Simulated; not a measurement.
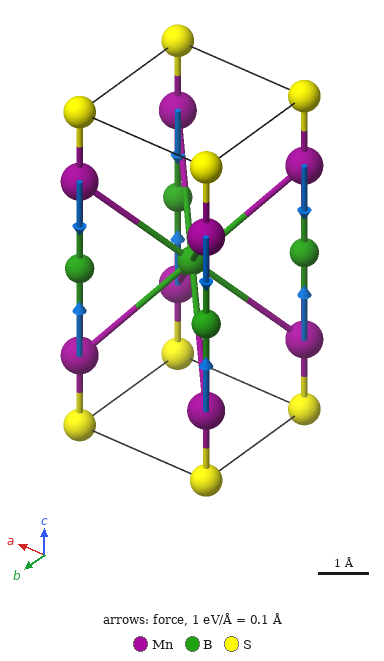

Starting geometry of solid Mn₂B₂S (a generated structure, set up in P4/mmm) (coarse preliminary run) with the computed forces as blue arrows. The picture is a ball-and-stick view of the cell of the calculation, seen from a free direction.

All numbers below come from DFT PBE, scalar-relativistic, plane waves, PAW. (plane-wave cutoff 420 eV; k-point mesh 6 × 6 × 2; occupations gaussian; smearing width 0.1 eV; collinear spin; cell and atoms relaxed; force threshold 0.04 eV/Å; at most 70 steps)

Question: What follows when this structure is relaxed?

Answer: It isn't relaxed: the largest force vector, on Mn atoms, is 13.23 eV/Å. The atoms end up moving mostly along the starting forces (cosine between the two patterns 1.00). Over 7 accepted moves (9 points after the start) the energy falls by 1331 meV per atom. Largest force component: 13 eV/Å at the start, 0.0067 eV/Å at the end. The pressure goes from 13.31 to −0.03 GPa. At 2 points the geometry stayed and the basis and grid were re-selected for the new cell (energy shift of 0.1 meV per atom at most each time). The largest moves relative to the cell, 0.38 Å, are those of Mn atoms. B and S stay in place. The volume changes by −24.2 %, with a = b 3.222 → 2.664 Å (−17.3 %), c 7.623 → 8.452 Å (+10.9 %). Some distances before and after: Mn–S 1.696 → 2.264 Å, Mn–Mn 3.222 → 2.664 Å, S–S 3.222 → 2.664 Å, B–B 2.278 → 1.884 Å. The space group stays P4/mmm (No. 123).

Limits of the set-up: the k-point mesh may be coarse for a cell with partly filled bands.

Timing: the PBE cell relaxation behind this (5 atoms in its input) took 99 s (wall time) on one thread of AMD EPYC 7R43 (Zen 3), with a peak memory of 0.46 GiB. Launch command: `dft run input.yaml --threads 1 --pin off --max-ram 2560MiB --backend cpu --events-out ev --progress --plain --runs-dir out`. The host was shared, so the time is rough. The program was a development build.
